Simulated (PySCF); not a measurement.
**Run report: AcH5O, single-point calculation**

AcH5O (Ac(H)3(H2O)), computed with RKS PBE0, Ac Stuttgart RSC 1997 with ECP60, H def2-SVP, O def2-SVP; non-relativistic Hamiltonian with a scalar-relativistic core potential; density fitting (PySCF 2.14.0).

It belongs to a series of runs on one base structure; here: finer grid at the relaxed geometry.

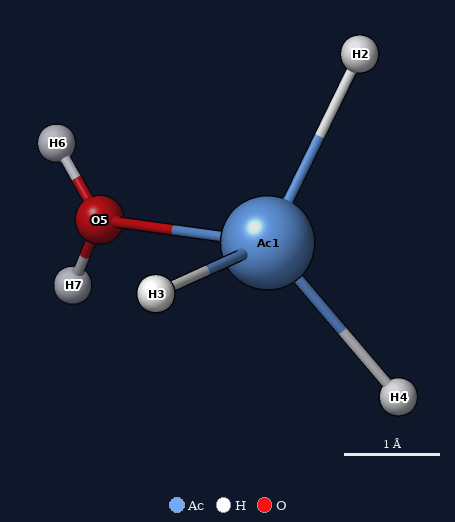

Fig. 1: The input geometry (ball-and-stick view, seen at a tilt; atoms are numbered from 1 in the order of the input). Sticks mark near contacts. Bond lengths as drawn: Ac–H 2.22 Å, Ac–O 2.67 Å and H–O 0.97 Å.

### Results in brief

```tsv
quantity	value
outcome	converged
total energy	−453.626844 hartree
HOMO	−5.86 eV
LUMO	−1.44 eV
largest force (length of the vector)	0.009 eV/Å
dipole moment	8.26 D
hardware	2 threads of Intel Xeon (Sapphire Rapids), 192 GiB of memory available, shared host
wall time	31 s (CPU time 63 s)
peak memory	1.4 GiB
```

### Input
```python
mol = gto.M(atom='''
Ac     0.16751    -0.16778     0.16778
H      1.36835     1.24002     1.39037
H     -1.21253    -1.39300     1.39300
H      1.36835    -1.39037    -1.24002
O     -1.38352     1.37328    -1.37328
H     -1.70331     2.26317    -1.17314
H     -1.70331     1.17314    -2.26317''',
    basis={'Ac': 'Stuttgart RSC 1997', 'H': 'def2-SVP', 'O': 'def2-SVP'},
    ecp={'Ac': 'Stuttgart RSC 1997'},
    charge=0, spin=0)
mf = dft.RKS(mol, xc='PBE0')
mf.grids.atom_grid = (75, 302)  # f atoms: at least (60, 302), unpruned
mf = mf.density_fit()  # Ac AutoAux, H def2-universal-JKFIT, O def2-universal-JKFIT
mf.conv_tol = 1e-09; mf.max_cycle = 55
mf.kernel(dm0)
```

The script is an equivalent of the set-up of the self-consistent field. The run itself was carried out by a driver, which started from the orbitals of the step before it where there was one and computed the further properties.

Run as:
```bash
OMP_NUM_THREADS=2 python <driver script>
```

### Output
```
init E= -453.626844306776
  HOMO = -0.215355241813838  LUMO = -0.0527568241642555  gap/eV = 4.42453
cycle= 1 E= -453.626844349743  delta_E= -4.3e-08  |g|= 8.29e-05  |ddm|= 0.0504
  HOMO = -0.215353494765937  LUMO = -0.0527539739604777  gap/eV = 4.42456
cycle= 2 E= -453.626844349098  delta_E= 6.45e-10  |g|= 9.85e-05  |ddm|= 0.000155
  HOMO = -0.21535443730099  LUMO = -0.0527559714604422  gap/eV = 4.42453
cycle= 3 E= -453.626844350787  delta_E= -1.69e-09  |g|= 1.04e-05  |ddm|= 0.000151
  HOMO = -0.215354530094928  LUMO = -0.0527555849628847  gap/eV = 4.42454
cycle= 4 E= -453.626844350801  delta_E= -1.43e-11  |g|= 2.61e-06  |ddm|= 5.95e-05
  HOMO = -0.215354352169302  LUMO = -0.0527557867908897  gap/eV = 4.42453
Extra cycle  E= -453.626844350801  delta_E= 6.82e-13  |g|= 2.8e-06  |ddm|= 8.33e-06
converged SCF energy = -453.626844350801
```

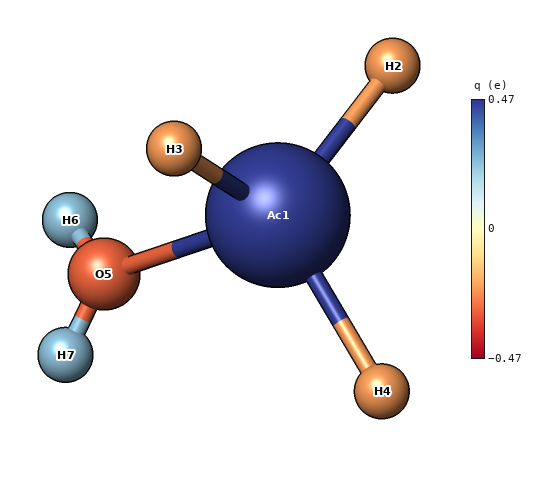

Fig. 2: Mulliken charges, as the colour of each atom (ball-and-stick view, seen at a tilt; atoms are numbered from 1 in the order of the input). By element: Ac +0.45, H −0.21 to +0.23 and O −0.29 e.
